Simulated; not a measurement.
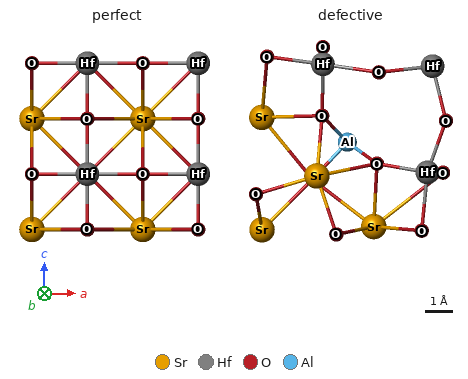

Left: perfect SrHfO₃. Right: the same region with a pair of point defects, after relaxing the atoms in a supercell of 40 sites. A ball-and-stick model of the atoms within 4.6 Å of one point, in a slice 5.0 Å thick across the line of sight, seen along the b axis.

Theory: DFT, PBEsol, PAW, plane waves. (plane-wave cutoff 420 eV; k-point mesh 1 × 1 × 1; mesh shifted by (0.25, 0.25, 0.25); collinear spin) Fermi-Dirac smearing of 0.01 eV. The axes drawn are those of the host's conventional cell.

### What kind of defect was made?

A strontium atom is replaced by aluminium and a hafnium atom is replaced by strontium, the two sites 3.6 Å apart.

The charge state of the cell is 0.

### How does the lattice respond?

In the host the Sr atom has 12 O at 2.90 Å; the Al atom ends with 5 O at 1.85 to 1.95 Å. In the host the Hf atom has 6 O at 2.05 Å; the Sr atom ends with 6 O at 2.26 to 2.50 Å. Of the host's atoms, an oxygen atom moves furthest from its site, by 0.94 Å. The Al atom itself moves 1.40 Å from where it was put. The Sr atom itself moves 0.26 Å from where it was put. The cell's net moment is 1.00 μB.

Limits of the set-up: the periodic images lie only 8.2 Å apart, so the values are limited by the cell's size.

The PBEsol relaxation behind this (40 atoms in its input) took 45 s of wall time on one NVIDIA GB300 GPU, with 8 threads of Arm Neoverse V2. Command: `dft run in.yaml --threads 8 --pin off --max-ram 118750MiB --runs-dir r --events-out ev --progress --plain --backend cuda --devices 0,`. The machine was shared with other jobs. The program was a development build.
